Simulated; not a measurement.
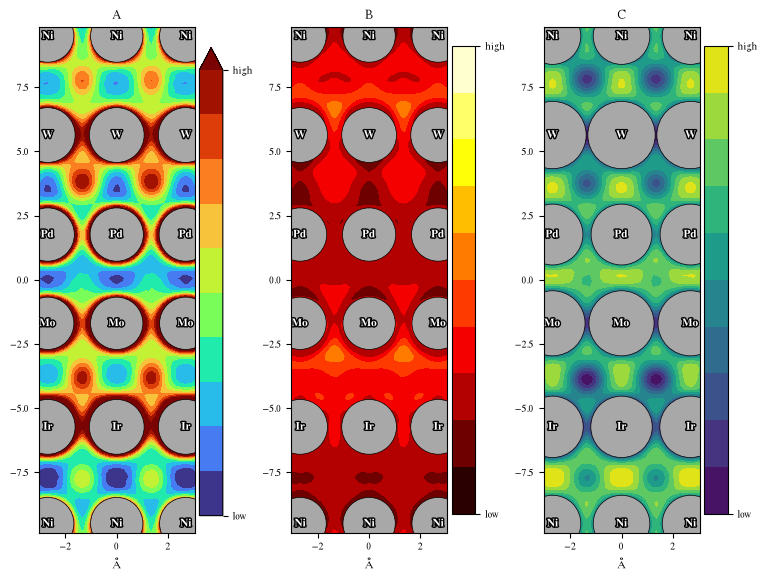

NiMoIrPdW: 3 fields on the (010) plane of the conventional cell, with unlabelled colour scales. Grey discs cover the atomic cores.

Space group I4mm; a cell that goes back to a database of computed crystals (as listed there, or changed since), not necessarily the ambient phase; a generated structure, not necessarily the stable one; changed on purpose from its base cell (volume × 0.94, shape and atoms relaxed); computed pressure about 17 GPa in this cell; computed without spin polarisation.

These are results of DFT PBE, scalar-relativistic, plane waves, PAW, not measurements.

> Match the panels to the quantities (electron localisation function, electrostatic potential energy of an electron and valence pseudo-density).

Panel A: valence pseudo-density. Panel B: electron localisation function. Panel C: electrostatic potential energy of an electron (low next to the atoms, rising into the space between them). From the grid: Ni–Ni (2.69 Å): ρ is about 0.26 e/Å³ halfway; the ELF is about 0.25 at the midpoint: no localised pair shows between them.

Timing: the PBE fixed-volume relaxation behind this (5 atoms in its input) needed 2 min (wall time) on 5 threads of Intel Xeon 6975P-C (Granite Rapids), with a peak memory of 1.2 GiB. The host was shared, so the time is rough. The program was a development build.
